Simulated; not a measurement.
# V_C–Ga_C in C: formation energy and charge states

A pair of a C vacancy and Ga on a C site (V_C–Ga_C) in C (Fd3̄m), in a supercell of 128 atoms. The energies are PBEsol results of an electronic-structure code. Formation energies are given with chemical potentials of the pure elements. The solid line is the lowest formation energy, dotted lines continue each charge state, and the slope is the charge.

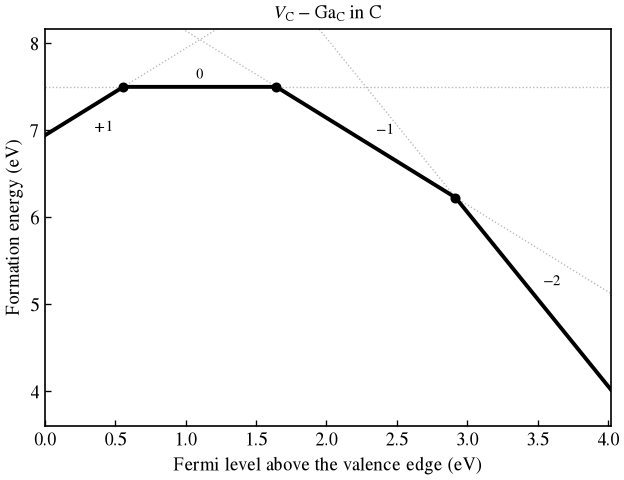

From the valence edge to the conduction edge the lowest charge state goes +1 → 0 → −1 → −2. The transition levels are ε(+1/0) = 0.56 eV, ε(0/−1) = 1.64 eV and ε(−1/−2) = 2.92 eV, counted from the valence edge.

| charge state | formation energy at the valence edge (eV) | at the conduction edge (eV) |
| --- | --- | --- |
| +1 | 6.94 | 10.96 |
| 0 | 7.50 | 7.50 |
| −1 | 9.15 | 5.13 |
| −2 | 12.06 | 4.02 |

Charge states from +1 to −2 were run. The corrections for finite cell size reach 1.40 eV. PBEsol gives a gap of 4.02 eV, probably less than the measured one, and it can misplace deep levels by an eV or more. The chemical potential of Ga is that of the pure element; where a compound with the host's elements holds it more firmly, the true limit is lower, which raises all these energies alike and leaves the levels alone.

Values given without a source come from calculations.

Wall times in the study that this comes from, which may hold more runs than are used here, all on 4 threads of Arm Neoverse V2, shared host:

| run | level | formula | atoms | charge | k-mesh | cutoff | runs | wall time |
| --- | --- | --- | --- | --- | --- | --- | --- | --- |
| relaxation of atoms | PBEsol, spin-polarised | GaC126 | 127 | -2 to +1 | 1×1×1 | 420 eV | 4 | 3.7 to 7.5 min each |
| relaxation of atoms | PBEsol | GaC126 | 127 | -1 to +1 | 1×1×1 | 420 eV | 2 | 2.2 to 3.5 min each |
| relaxation of atoms and bands | PBEsol | C | 2 | 0 | 4×4×4 | 420 eV | 1 | 0.55 s |
| SCF and fields at the nuclei, from a saved state | PBEsol, spin-polarised | GaC126 | 127 | -2 to +1 | 2×2×2 | 420 eV | 4 | 4.1 to 4.9 min each |
| SCF, from a saved state | PBEsol, spin-polarised | GaC126 | 127 | 0 | 2×2×2 | 420 eV | 5 | 3 to 4.2 min each |
| SCF, from a saved state | PBEsol | GaC126 | 127 | -1 to +1 | 2×2×2 | 420 eV | 2 | 78 s to 2.1 min each |
| SCF and bands | PBEsol | C | 2 | 0 | 8×8×8 | 420 eV | 1 | 0.54 s |
| place-levels (post-processing) | PBEsol | GaC126 | 127 | 0 | – | – | 1 | 1.1 s |

Each time is that of one step. Some steps read the files of earlier runs, which need not all be listed here.
